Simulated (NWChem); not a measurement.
Run report: P2H4, single-point calculation

P2H4, computed with BLYP/6-31+G*, RKS, dispersion D3(0) (NWChem 7.3.0).

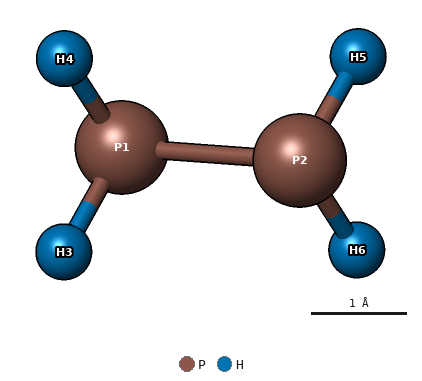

Fig. 1: The structure (ball-and-stick view, seen at a tilt; atoms are numbered from 1 in the order of the input). Bond lengths as drawn: H–P 1.42 Å and P–P 2.23 Å.

**Input**
```
start calc
title "H4P2 energy"
memory 2200 mb
charge 0

geometry units angstroms noautosym nocenter noautoz
 P       -4.535790       2.246660      -2.846760
 P       -2.919200       0.786560      -2.383090
 H       -5.554310       1.435990      -2.274470
 H       -4.357940       2.965900      -1.633020
 H       -1.901310       1.592470      -2.963050
 H       -3.103910       0.062630      -3.592960
end

basis spherical bse
 * library 6-31+G*
end

dft
 xc becke88 lyp
 disp vdw 3
 grid fine
 convergence energy 1e-08
 maxiter 100
 mulliken
 print low
end

task dft energy
```

Launched with:
```bash
nwchem calc.nw > calc.out
```

**The program's output**
```
Northwest Computational Chemistry Package (NWChem) 7.3.0
             --------------------------------------------------------

           Job information
           ---------------

    nwchem branch   = 7.3.0
    use scalapack   = T
    input           = calc.nw
    prefix          = calc.
    data base       = ./calc.db
    status          = startup
    nproc           =        1

           Memory information
           ------------------

    heap     =     72089594 doubles =      550.0 Mbytes
    stack    =     72089599 doubles =      550.0 Mbytes
    global   =    144179200 doubles =     1100.0 Mbytes (distinct from heap & stack)
    total    =    288358393 doubles =     2200.0 Mbytes
    verify   = yes
    hardfail = no

           Directory information
           ---------------------

  0 permanent = .
  0 scratch   = .

                                NWChem Input Module
                                -------------------

                                    H4P2 energy
                                    -----------

 Scaling coordinates for geometry "geometry" by  1.889725989
 (inverse scale =  0.529177249)

                             Geometry "geometry" -> ""
                             -------------------------

 Output coordinates in angstroms (scale by  1.889725989 to convert to a.u.)

  No.       Tag          Charge          X              Y              Z
 ---- ---------------- ---------- -------------- -------------- --------------
    1 P                   15.0000    -4.53579000     2.24666000    -2.84676000
    2 P                   15.0000    -2.91920000     0.78656000    -2.38309000
    3 H                    1.0000    -5.55431000     1.43599000    -2.27447000
    4 H                    1.0000    -4.35794000     2.96590000    -1.63302000
    5 H                    1.0000    -1.90131000     1.59247000    -2.96305000
    6 H                    1.0000    -3.10391000     0.06263000    -3.59296000

      Atomic Mass
      -----------

      P                 30.973760
      H                  1.007825

 Effective nuclear repulsion energy (a.u.)      88.6191517139

            Nuclear Dipole moment (a.u.)
            ----------------------------
        X                 Y               Z
 ---------------- ---------------- ----------------
  -239.5082559569    97.4253713618  -168.0178998021

            XYZ format geometry
            -------------------
     6
 geometry
 P                    -4.53579000     2.24666000    -2.84676000
 P                    -2.91920000     0.78656000    -2.38309000
 H                    -5.55431000     1.43599000    -2.27447000
 H                    -4.35794000     2.96590000    -1.63302000
 H                    -1.90131000     1.59247000    -2.96305000
 H                    -3.10391000     0.06263000    -3.59296000

 ==============================================================================
                                internuclear distances
 ------------------------------------------------------------------------------
       center one      |      center two      | atomic units |  angstroms
 ------------------------------------------------------------------------------
    2 P                |   1 P                |     4.20872  |     2.22716
    3 H                |   1 P                |     2.68719  |     1.42200
    4 H                |   1 P                |     2.68720  |     1.42201
    5 H                |   2 P                |     2.68710  |     1.42195
    6 H                |   2 P                |     2.68712  |     1.42196
 ------------------------------------------------------------------------------
                         number of included internuclear distances:          5
 ==============================================================================

 ==============================================================================
                                 internuclear angles
 ------------------------------------------------------------------------------
        center 1       |       center 2       |       center 3       |  degrees
 ------------------------------------------------------------------------------
    2 P                |   1 P                |   3 H                |    93.58
    2 P                |   1 P                |   4 H                |    93.62
    3 H                |   1 P                |   4 H                |    91.97
    1 P                |   2 P                |   5 H                |    93.62
    1 P                |   2 P                |   6 H                |    93.57
    5 H                |   2 P                |   6 H                |    91.98
 ------------------------------------------------------------------------------
                            number of included internuclear angles:          6
 ==============================================================================

 Summary of "ao basis" -> "" (spherical)
 ------------------------------------------------------------------------------
       Tag                 Description            Shells   Functions and Types
 ---------------- ------------------------------  ------  ---------------------
 *                          6-31+G*                   on all atoms

                                 NWChem DFT Module
                                 -----------------

                                    H4P2 energy

                      Basis "ao basis" -> "ao basis" (spherical)
                      -----
  [basis functions not shown]

 Summary of "ao basis" -> "ao basis" (spherical)
 ------------------------------------------------------------------------------
       Tag                 Description            Shells   Functions and Types
 ---------------- ------------------------------  ------  ---------------------
 P                          6-31+G*                 10       22   5s4p1d
 H                          6-31+G*                  2        2   2s

  Caching 1-el integrals
   Time after variat. SCF:      0.2

     ---------------------------------------------
      Total Density - Mulliken Population Analysis
     ---------------------------------------------

    Atom       Charge   Shell Charges
 -----------   ------   -------------------------------------------------------
    1 P   15    15.19   2.00  2.00  5.98  1.20  2.27  0.59  1.03 -0.02  0.06  0.07
    2 P   15    15.19   2.00  2.00  5.98  1.20  2.27  0.59  1.03 -0.02  0.06  0.07
    3 H    1     0.90   0.45  0.46
    4 H    1     0.90   0.45  0.46
    5 H    1     0.90   0.45  0.46
    6 H    1     0.90   0.45  0.46
   Time prior to 1st pass:      0.2

           Memory utilization after 1st SCF pass:
           Heap Space remaining (MW):       36.87            36872874
          Stack Space remaining (MW):       72.09            72089156

   convergence    iter        energy       DeltaE   RMS-Dens  Diis-err    time
 ---------------- ----- ----------------- --------- --------- ---------  ------
 d= 0,ls=0.0,diis     1   -685.0069181771 -7.74D+02  1.16D-02  2.25D-01     1.0
 d= 0,ls=0.0,diis     2   -685.0272405160 -2.03D-02  5.97D-03  3.16D-02     1.7
 d= 0,ls=0.0,diis     3   -685.0322645210 -5.02D-03  2.37D-03  8.27D-03     2.4
 d= 0,ls=0.0,diis     4   -685.0336842880 -1.42D-03  5.81D-04  4.82D-04     3.1
 d= 0,ls=0.0,diis     5   -685.0337864077 -1.02D-04  4.42D-05  1.76D-06     3.7
 d= 0,ls=0.0,diis     6   -685.0337867727 -3.65D-07  1.01D-05  1.17D-07     4.4
 d= 0,ls=0.0,diis     7   -685.0337867946 -2.19D-08  1.31D-06  2.64D-09     5.1
 d= 0,ls=0.0,diis     8   -685.0337867951 -5.43D-10  1.85D-07  2.05D-11     5.8

         Total DFT energy =     -685.033786795126
      One electron energy =    -1122.612380770507
           Coulomb energy =      396.887816616571
    Exchange-Corr. energy =      -47.927145767147
 Nuclear repulsion energy =       88.619151713862

    Dispersion correction =       -0.001228587906

 Numeric. integr. density =       33.999999988158

     Total iterative time =      5.5s

     ---------------------------------------------
      Total Density - Mulliken Population Analysis
     ---------------------------------------------

    Atom       Charge   Shell Charges
 -----------   ------   -------------------------------------------------------
    1 P   15    15.08   2.00  2.00  5.96  1.27  2.40  0.55  0.73 -0.01  0.09  0.09
    2 P   15    15.08   2.00  2.00  5.96  1.27  2.40  0.55  0.73 -0.01  0.09  0.09
    3 H    1     0.96   0.52  0.44
    4 H    1     0.96   0.52  0.44
    5 H    1     0.96   0.52  0.44
    6 H    1     0.96   0.52  0.44

     -------------------------------------------
      Total Density - Lowdin Population Analysis
     -------------------------------------------

    Atom       Charge   Shell Charges
 -----------   ------   -------------------------------------------------------
    1 P   15    15.15   2.00  1.99  5.88  0.99  2.14  0.49  1.22  0.11  0.21  0.11
    2 P   15    15.15   2.00  1.99  5.88  0.99  2.14  0.49  1.22  0.11  0.21  0.11
    3 H    1     0.93   0.49  0.43
    4 H    1     0.93   0.49  0.43
    5 H    1     0.93   0.49  0.43
    6 H    1     0.93   0.49  0.43

 Task  times  cpu:        5.7s     wall:        5.7s
 Total times  cpu:        5.8s     wall:        5.8s
```

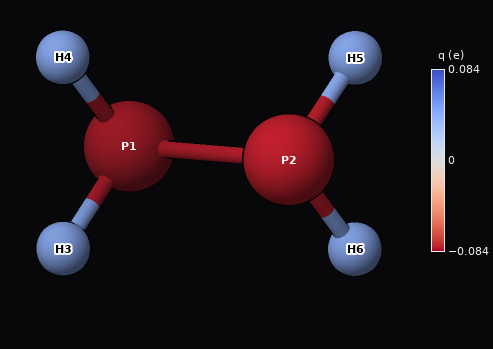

Fig. 2: Mulliken charges, as the colour of each atom (ball-and-stick view, seen on its broad side; atoms are numbered from 1 in the order of the input). By element: P −0.08 and H +0.04 e.

**Key numbers**

| quantity | value |
| --- | --- |
| outcome | converged |
| total energy | −685.033787 hartree |
| dispersion energy | −0.001229 hartree |
| hardware | 1 thread of Intel Xeon @ 2.90GHz (Ice Lake), 16 GiB of memory available, shared host |
| wall time | 6.3 s |
| peak memory | 0.12 GiB |
